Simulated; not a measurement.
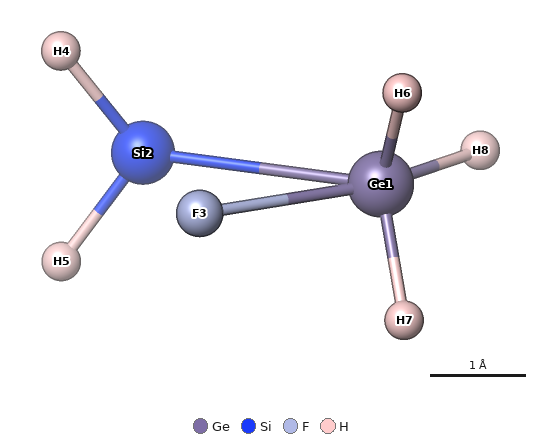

Fig. 1: The starting structure (ball-and-stick view, seen at a tilt; atoms are numbered from 1 in the order of the input). Sticks mark near contacts. Bond lengths as drawn: F–Ge 2.11 Å, Ge–H 1.50 to 1.56 Å, Ge–Si 2.69 Å and H–Si 1.46 Å.

# Run report: GeSiH₅F, geometry relaxation

- system: GeSiH₅F
- method: RHF/def2-SVPD

The input holds or restrains some coordinates. It belongs to a series of runs on one base structure; here: pulled along the bonds that form and break, towards end B. Figures and captions count atoms from 1; the log counts them from 0 in places.

**Log**
```
The last accepted step is kept in [file] (removed where the run ends without a failure and the disk answers)
Engine: dft, aarch64-unknown-linux-gnu
Functional definition: HF
  exchange = exact_x
  correlation = 0
1266 factors; integrals over basis functions are off by at most 3.9e-4 eV
mean field evaluation 1: about -67105.2171 eV, gradient 3.1e1 eV
mean field evaluation 2: about -67105.2318 eV, gradient 3.1e1 eV
mean field evaluation 4: about -67107.6938 eV, gradient 2.7e0 eV
mean field evaluation 8: about -67107.7406 eV, gradient 8.7e-4 eV
mean field -67107.74063555 eV, -2466.1639810961 hartree, gradient 1.2e-5 eV, S^2 0.000000; 0 other end points of the search recorded, 0 dependent functions left out
the calculation of the forces begins
reference -67107.74063555 eV, -2466.1639810961 hartree; 30, 30 occupied and 95, 95 virtual orbitals, 1266 factors
relax step   1: F+E_penalty+E_count = -67107.74063555 eV  Δ(F+E_penalty+E_count) = +0.000e0 eV  max|allowed force component| = 3.864e0 eV/Å  E_restraint = 28.79948054 eV  max|allowed force component, restraints' pulls added| = 4.723e1 eV/Å  Δτ_max = 0.0000 Å  (34 SCF iters, accepted)
  distance Ge 0 - F 2 = 2.1131 Å
  distance Ge 0 - Si 1 = 2.6935 Å
  distance Si 1 - F 2 = 1.9990 Å
these checks for a lower state are left out or cut short: starts, cluster_reference, orbital_swaps, neighbouring_geometries, increment
1266 factors; integrals over basis functions are off by at most 3.8e-4 eV
mean field evaluation 16: about -67106.6700 eV, gradient 1.4e-4 eV
mean field -67106.66999819 eV, -2466.1246358989 hartree, gradient 2.8e-5 eV, S^2 0.000000; 0 other end points of the search recorded, 0 dependent functions left out
[... from here on the field's lines of each further geometry are left out, up to the last ...]
relax step   2: F+E_penalty+E_count = -67106.66999819 eV  Δ(F+E_penalty+E_count) = +1.071e0 eV  max|allowed force component| = 4.188e0 eV/Å  E_restraint = 15.44143768 eV  max|allowed force component, restraints' pulls added| = 3.331e1 eV/Å  Δτ_max = 0.1947 Å  (41 SCF iters, accepted)
relax step   3: F+E_penalty+E_count = -67105.97713803 eV  Δ(F+E_penalty+E_count) = +6.929e-1 eV  max|allowed force component| = 2.915e0 eV/Å  E_restraint = 6.12288916 eV  max|allowed force component, restraints' pulls added| = 2.061e1 eV/Å  Δτ_max = 0.1949 Å  (40 SCF iters, accepted)
relax step   4: F+E_penalty+E_count = -67105.94686059 eV  Δ(F+E_penalty+E_count) = +3.028e-2 eV  max|allowed force component| = 1.531e0 eV/Å  E_restraint = 1.09566211 eV  max|allowed force component, restraints' pulls added| = 8.456e0 eV/Å  Δτ_max = 0.1948 Å  (41 SCF iters, accepted)
relax step   5: F+E_penalty+E_count = -67106.75463351 eV  Δ(F+E_penalty+E_count) = -8.078e-1 eV  max|allowed force component| = 1.413e0 eV/Å  E_restraint = 0.01308175 eV  max|allowed force component, restraints' pulls added| = 1.158e0 eV/Å  Δτ_max = 0.1946 Å  (40 SCF iters, accepted)
relax step   6: F+E_penalty+E_count = -67107.32665542 eV  Δ(F+E_penalty+E_count) = -5.720e-1 eV  max|allowed force component| = 1.004e0 eV/Å  E_restraint = 0.02799126 eV  max|allowed force component, restraints' pulls added| = 6.586e-1 eV/Å  Δτ_max = 0.1952 Å  (35 SCF iters, accepted)
relax step   7: F+E_penalty+E_count = -67107.62573824 eV  Δ(F+E_penalty+E_count) = -2.991e-1 eV  max|allowed force component| = 9.958e-1 eV/Å  E_restraint = 0.03867498 eV  max|allowed force component, restraints' pulls added| = 4.537e-1 eV/Å  Δτ_max = 0.1950 Å  (35 SCF iters, accepted)
relax step   8: F+E_penalty+E_count = -67107.77532745 eV  Δ(F+E_penalty+E_count) = -1.496e-1 eV  max|allowed force component| = 7.009e-1 eV/Å  E_restraint = 0.02461979 eV  max|allowed force component, restraints' pulls added| = 2.355e-1 eV/Å  Δτ_max = 0.2000 Å  (32 SCF iters, accepted)
relax step   9: F+E_penalty+E_count = -67107.81780070 eV  Δ(F+E_penalty+E_count) = -4.247e-2 eV  max|allowed force component| = 5.133e-1 eV/Å  E_restraint = 0.01518320 eV  max|allowed force component, restraints' pulls added| = 1.120e-1 eV/Å  Δτ_max = 0.1999 Å  (35 SCF iters, accepted)
relax step  10: F+E_penalty+E_count = -67107.82551253 eV  Δ(F+E_penalty+E_count) = -7.712e-3 eV  max|allowed force component| = 5.448e-1 eV/Å  E_restraint = 0.00813949 eV  max|allowed force component, restraints' pulls added| = 5.560e-1 eV/Å  Δτ_max = 0.1955 Å  (34 SCF iters, accepted)
relax step  11: F+E_penalty+E_count = -67107.87298964 eV  Δ(F+E_penalty+E_count) = -4.748e-2 eV  max|allowed force component| = 3.217e-1 eV/Å  E_restraint = 0.00545726 eV  max|allowed force component, restraints' pulls added| = 9.476e-2 eV/Å  Δτ_max = 0.2000 Å  (35 SCF iters, accepted)
relax step  12: F+E_penalty+E_count = -67107.88880558 eV  Δ(F+E_penalty+E_count) = -1.582e-2 eV  max|allowed force component| = 4.218e-1 eV/Å  E_restraint = 0.00559470 eV  max|allowed force component, restraints' pulls added| = 4.354e-1 eV/Å  Δτ_max = 0.1953 Å  (35 SCF iters, accepted)
the calculation of the forces begins
reference -67107.91249914 eV, -2466.1702969667 hartree; 30, 30 occupied and 95, 95 virtual orbitals, 1266 factors
relax step  13: F+E_penalty+E_count = -67107.91249914 eV  Δ(F+E_penalty+E_count) = -2.369e-2 eV  max|allowed force component| = 2.990e-1 eV/Å  E_restraint = 0.00403738 eV  max|allowed force component, restraints' pulls added| = 5.855e-2 eV/Å  Δτ_max = 0.1722 Å  (35 SCF iters, accepted)
  distance Ge 0 - F 2 = 1.7627 Å
  distance Ge 0 - Si 1 = 3.6203 Å
  distance Si 1 - F 2 = 2.9695 Å
```

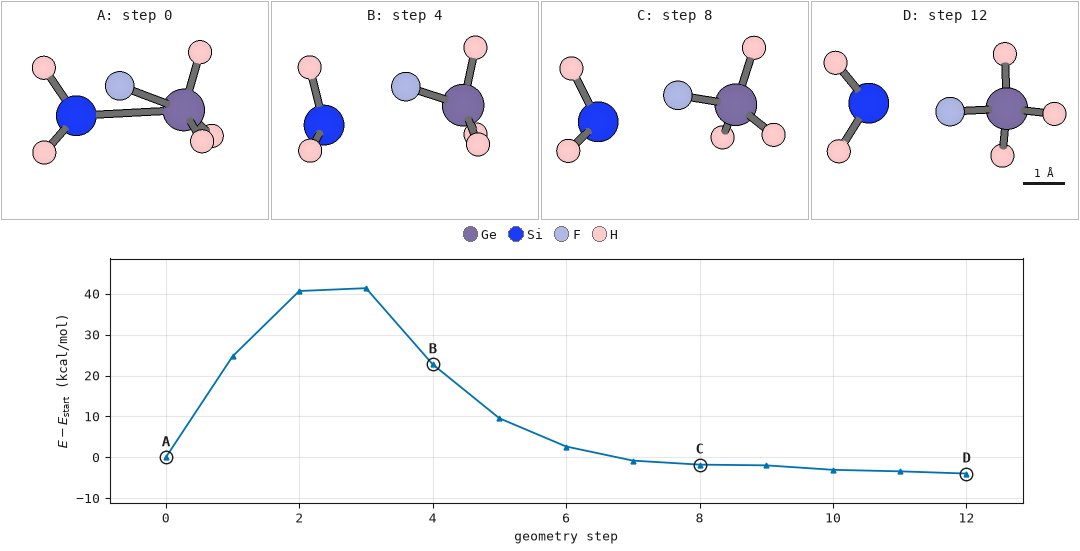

Fig. 2: Frames of the restrained relaxation (ball-and-stick view, seen at a tilt) above the curves, on which the letters mark them (the first geometry is step 0 here and step 1 in the log).

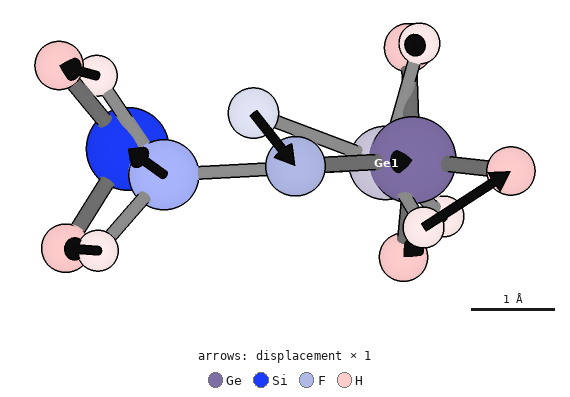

Fig. 3: Start (faint) and end (solid) with the displacements as black arrows, at true length (ball-and-stick view, seen at a tilt). The two geometries are laid on each other by the best rigid fit. H7 moves most after the best rigid fit: 1.26 Å. Largest moves by element: H 1.26 Å, F 0.83 Å, Si 0.74 Å, Ge 0.48 Å. Distances before and after: Ge1–Si2 2.694 → 3.620 Å, Ge1–F3 2.113 → 1.763 Å, Si2–H4 1.462 → 1.511 Å, Ge1–H8 1.564 → 1.520 Å. Among the angles that change: F3–Ge1–H8 157.5° → 106.5°, F3–Ge1–H6 85.6° → 106.2°, F3–Ge1–H7 84.8° → 104.5°. The energy falls by 3.96 kcal/mol in 12 geometry steps. The largest force component goes from 3.9 to 0.3 eV/Å. (Atoms are counted from 1 in the order of the input.)

```
1266 factors; integrals over basis functions are off by at most 5.7e-4 eV
mean field -67107.91249914 eV, -2466.1702969667 hartree, gradient 1.9e-5 eV, S^2 0.000000; 1 other end points of the search recorded, 0 dependent functions left out
the calculation of the forces begins
reference -67107.91249914 eV, -2466.1702969667 hartree; 30, 30 occupied and 95, 95 virtual orbitals, 1266 factors
Total energy: -67107.91249914 eV, -2466.1702969667 hartree
Atom 0 at    -1.455492    -0.477470     0.247139 Å, force    -0.187759     0.070641    -0.143231 eV/Å
Atom 1 at     2.057633     0.397032     0.252288 Å, force    -0.018220     0.064609    -0.077091 eV/Å
Atom 2 at    -0.617944     0.394001    -1.035916 Å, force     0.161910    -0.128502     0.299017 eV/Å
Atom 3 at     2.306576     1.850750    -0.077326 Å, force     0.001455     0.022500    -0.008920 eV/Å
Atom 4 at     2.710693    -0.127365    -1.003654 Å, force     0.023389    -0.016662    -0.045719 eV/Å
Atom 5 at    -1.357752     0.398343     1.487386 Å, force     0.005883     0.017257     0.015149 eV/Å
Atom 6 at    -2.889526    -0.616056    -0.257745 Å, force    -0.011534     0.002442    -0.023181 eV/Å
Atom 7 at    -0.754086    -1.819135     0.387828 Å, force     0.024877    -0.032285    -0.016024 eV/Å
Dipole moment:    -0.266061    -0.229601     0.303671 e Å
```

**Trajectory as extended XYZ (Å, eV, eV/Å), 13 frames, from step=1 to step=13**
```
8
Properties=species:S:1:pos:R:3:forces:R:3 step=1 energy=-67107.74064
Ge   -1.0145   -0.5094    0.4381    0.8522  -0.7818   0.5895
Si    1.5081    0.1825   -0.2045   -3.8642   0.7971  -0.5258
F    -0.2137    1.0122   -0.7902    1.9520  -0.1808   0.0754
H     2.1151    1.4129    0.3003    0.4724   0.0978   0.3314
H     2.0432   -0.0423   -1.5476    0.4445  -0.3049  -0.1737
H    -1.6418    0.6092    1.2154   -0.0132   0.4104   0.3343
H    -1.7845   -0.9036   -0.7862   -0.0659  -0.2106  -0.5018
H    -1.0118   -1.7614    1.3747    0.2222   0.1728  -0.1293
8
Properties=species:S:1:pos:R:3:forces:R:3 step=2 energy=-67106.67000
Ge   -1.1065   -0.5038    0.4376    1.4556  -0.0133   0.0178
Si    1.7022    0.1678   -0.2008   -4.1881  -0.8986   0.8417
F    -0.3282    1.0095   -0.7835    1.4652  -1.0423   0.7640
H     2.1254    1.4225    0.3057    0.9733   1.2740   0.2141
H     2.0528   -0.0456   -1.5585    0.9092   0.0622  -1.3189
H    -1.6453    0.6161    1.2206   -0.4269   0.7595   0.7365
H    -1.7892   -0.9066   -0.7945   -0.5935  -0.5035  -0.9644
H    -1.0110   -1.7598    1.3735    0.4053   0.3619  -0.2907
8
Properties=species:S:1:pos:R:3:forces:R:3 step=3 energy=-67105.97714
Ge   -1.1816   -0.4777    0.4208    1.3534   0.1461  -0.0650
Si    1.8937    0.1357   -0.1832   -2.9146  -1.8068   1.5265
F    -0.4540    0.9846   -0.7590    1.1087  -1.5475   1.1721
H     2.1357    1.4389    0.3054    0.9232   1.7545  -0.0867
H     2.0625   -0.0418   -1.5749    0.8577   0.4648  -1.7215
H    -1.6520    0.6256    1.2294   -0.8235   1.0432   1.1393
H    -1.7981   -0.9126   -0.8064   -1.0928  -0.8186  -1.3535
H    -1.0062   -1.7526    1.3678    0.5879   0.7642  -0.6113
8
Properties=species:S:1:pos:R:3:forces:R:3 step=4 energy=-67105.94686
Ge   -1.2586   -0.4408    0.3963    0.8673  -0.1344   0.1644
Si    2.0812    0.0907   -0.1552   -1.2864  -1.5312   1.2571
F    -0.5588    0.9266   -0.7092    1.3298  -1.3404   1.0002
H     2.1487    1.4669    0.2962    0.5033   1.1840  -0.4899
H     2.0748   -0.0267   -1.6005    0.4795   0.7352  -1.0584
H    -1.6715    0.6447    1.2524   -1.1346   0.9902   1.3303
H    -1.8230   -0.9295   -0.8312   -1.4325  -1.0141  -1.3199
H    -0.9927   -1.7318    1.3513    0.6737   1.1108  -0.8837
8
Properties=species:S:1:pos:R:3:forces:R:3 step=5 energy=-67106.75463
Ge   -1.3428   -0.3988    0.3679    0.0360  -0.3007   0.2707
Si    2.2392   -0.0013   -0.0888   -0.4258   0.1186  -0.0739
F    -0.5527    0.8418   -0.6434    1.4128  -0.6960   0.4656
H     2.1768    1.4829    0.2175    0.2583  -0.0917  -0.2858
H     2.1058    0.0523   -1.5989    0.2738   0.2452   0.1436
H    -1.7743    0.6574    1.3196   -1.0337   0.2401   0.5912
H    -1.9394   -0.9889   -0.8542   -1.1584  -0.4752  -0.3334
H    -0.9125   -1.6454    1.2804    0.6370   0.9598  -0.7780
8
Properties=species:S:1:pos:R:3:forces:R:3 step=6 energy=-67107.32665
Ge   -1.3581   -0.3832    0.3569   -0.6226   0.1082  -0.0654
Si    2.2455   -0.0383   -0.0596   -0.2877   0.4149  -0.3155
F    -0.5201    0.8232   -0.6359    1.0044  -0.7669   0.5451
H     2.2424    1.4618    0.1825    0.2115  -0.1515  -0.0322
H     2.1735    0.0787   -1.5729    0.2197  -0.0143   0.1468
H    -1.9275    0.6265    1.3433   -0.5192  -0.2025   0.0155
H    -2.0972   -1.0127   -0.8149   -0.5261  -0.0465   0.2483
H    -0.7585   -1.5558    1.2006    0.5200   0.6586  -0.5427
8
Properties=species:S:1:pos:R:3:forces:R:3 step=7 energy=-67107.62574
Ge   -1.3733   -0.3693    0.3465   -0.9958   0.0136   0.0133
Si    2.2305   -0.0487   -0.0499   -0.1471   0.2924  -0.2259
F    -0.5222    0.8115   -0.6320    0.9031  -0.4578   0.3123
H     2.2980    1.4459    0.1985    0.1498  -0.0901  -0.0640
H     2.2297    0.0568   -1.5629    0.1585   0.0327   0.0990
H    -2.0418    0.5860    1.3427   -0.1953  -0.2738  -0.0923
H    -2.2140   -1.0177   -0.7615   -0.1690   0.0293   0.3306
H    -0.6069   -1.4644    1.1186    0.2959   0.4537  -0.3729
8
Properties=species:S:1:pos:R:3:forces:R:3 step=8 energy=-67107.77533
Ge   -1.4339   -0.3752    0.3429   -0.7009   0.0386  -0.1236
Si    2.1639   -0.0155   -0.0354    0.1014   0.2806  -0.2759
F    -0.6004    0.7711   -0.7006    0.6279  -0.3951   0.3387
H     2.4496    1.4534    0.1932    0.0193  -0.0110   0.0470
H     2.4239    0.0703   -1.5266    0.0244  -0.0637   0.0545
H    -2.0820    0.5450    1.3742   -0.0917  -0.0874  -0.0069
H    -2.3845   -1.0322   -0.6581   -0.1048   0.0025   0.1651
H    -0.5365   -1.4169    1.0104    0.1244   0.2355  -0.1989
8
Properties=species:S:1:pos:R:3:forces:R:3 step=9 energy=-67107.81780
Ge   -1.4461   -0.3804    0.3120   -0.5133   0.0582  -0.0687
Si    2.1544    0.0167    0.0210    0.1579   0.2438  -0.2326
F    -0.6075    0.6813   -0.8151    0.3820  -0.3306   0.3266
H     2.4016    1.4977    0.2228    0.0002  -0.0121   0.0062
H     2.4874    0.0549   -1.4572    0.0169  -0.0333   0.0546
H    -1.9539    0.5627    1.4030   -0.0169  -0.0552  -0.0560
H    -2.5474   -1.0027   -0.5460   -0.0327   0.0486   0.0818
H    -0.4884   -1.4302    0.8595    0.0057   0.0806  -0.1120
8
Properties=species:S:1:pos:R:3:forces:R:3 step=10 energy=-67107.82551
Ge   -1.4526   -0.3964    0.2954   -0.5448   0.0800  -0.2932
Si    2.1443    0.0658    0.0728    0.1785   0.2039  -0.2515
F    -0.6187    0.5772   -0.9243    0.1321  -0.3196   0.4817
H     2.3755    1.5536    0.2360   -0.0113   0.0082  -0.0094
H     2.5577    0.0507   -1.3875    0.0002  -0.0278   0.0959
H    -1.8305    0.5822    1.4177    0.1259  -0.1231  -0.1463
H    -2.6979   -0.9466   -0.4348    0.2710   0.1255   0.1544
H    -0.4776   -1.4864    0.7248   -0.1516   0.0528  -0.0316
8
Properties=species:S:1:pos:R:3:forces:R:3 step=11 energy=-67107.87299
Ge   -1.4611   -0.4275    0.2763   -0.2631   0.0422  -0.1621
Si    2.1103    0.1793    0.1443    0.1025   0.2027  -0.1854
F    -0.6255    0.5063   -0.9647    0.1915  -0.2005   0.3217
H     2.3519    1.6746    0.1372   -0.0141  -0.0067   0.0054
H     2.6248   -0.0167   -1.2668   -0.0051  -0.0397   0.0445
H    -1.6461    0.5361    1.4467    0.0229  -0.0397  -0.0351
H    -2.7834   -0.8346   -0.3788    0.0522   0.0451   0.0465
H    -0.5709   -1.6173    0.6058   -0.0869  -0.0033  -0.0356
8
Properties=species:S:1:pos:R:3:forces:R:3 step=12 energy=-67107.88881
Ge   -1.4594   -0.4544    0.2628   -0.3240  -0.0110  -0.0614
Si    2.0888    0.2987    0.2074    0.1651   0.1905  -0.4218
F    -0.6331    0.4563   -0.9997    0.1838  -0.1739   0.3017
H     2.3402    1.7943    0.0381   -0.0111  -0.2268  -0.0400
H     2.6842   -0.1040   -1.1501   -0.1317   0.1480   0.3379
H    -1.5067    0.4844    1.4786    0.0456  -0.1875  -0.1771
H    -2.8571   -0.7330   -0.3198    0.1984   0.0596   0.0903
H    -0.6569   -1.7422    0.4827   -0.1262   0.2012  -0.0297
8
Properties=species:S:1:pos:R:3:forces:R:3 step=13 energy=-67107.91250
Ge   -1.4555   -0.4775    0.2471   -0.1878   0.0706  -0.1432
Si    2.0576    0.3970    0.2523   -0.0182   0.0646  -0.0771
F    -0.6179    0.3940   -1.0359    0.1619  -0.1285   0.2990
H     2.3066    1.8507   -0.0773    0.0015   0.0225  -0.0089
H     2.7107   -0.1274   -1.0037    0.0234  -0.0167  -0.0457
H    -1.3578    0.3983    1.4874    0.0059   0.0173   0.0151
H    -2.8895   -0.6161   -0.2577   -0.0115   0.0024  -0.0232
H    -0.7541   -1.8191    0.3878    0.0249  -0.0323  -0.0160
```

The run was set up as follows.

**Input file**
```yaml
crystal:
  periodic: [false, false, false]
  atoms:
    - { symbol: Ge, position_ang: [-1.0145, -0.5094, 0.4381] }
    - { symbol: Si, position_ang: [1.5081, 0.1825, -0.2045] }
    - { symbol: F, position_ang: [-0.2137, 1.0122, -0.7902] }
    - { symbol: H, position_ang: [2.1151, 1.4129, 0.3003] }
    - { symbol: H, position_ang: [2.0432, -0.0423, -1.5476] }
    - { symbol: H, position_ang: [-1.6418, 0.6092, 1.2154] }
    - { symbol: H, position_ang: [-1.7845, -0.9036, -0.7862] }
    - { symbol: H, position_ang: [-1.0118, -1.7614, 1.3747] }
basis:
  gaussian: { orbitals: def2-SVPD }
hamiltonian:
  xc: hf
relax:
  f_tol: 0.15
  max_steps: 25
  restrain:
    - { distance: [0, 2], at: 1.77, k: 30.0 }
    - { distance: [0, 1], at: 3.61, k: 30.0 }
    - { distance: [1, 2], at: 2.98, k: 30.0 }
```

Command:
```bash
dft run input.yaml --threads 2 --pin off --max-ram 3072MiB --backend cpu --events-out ev --progress --plain --runs-dir out
```

**Key numbers**

- outcome: converged under the restraints of the input
- total energy: −67107.9125 eV
- mean-field energy: −67107.9125 eV
- largest force (length of the vector) at the end, held atoms and coordinates included: 0.364 eV/Å
- hardware: 2 threads of Arm Neoverse N1, 16 GiB of memory available, shared host
- wall time: 48 s (CPU time 93 s)
- peak memory: 0.28 GiB
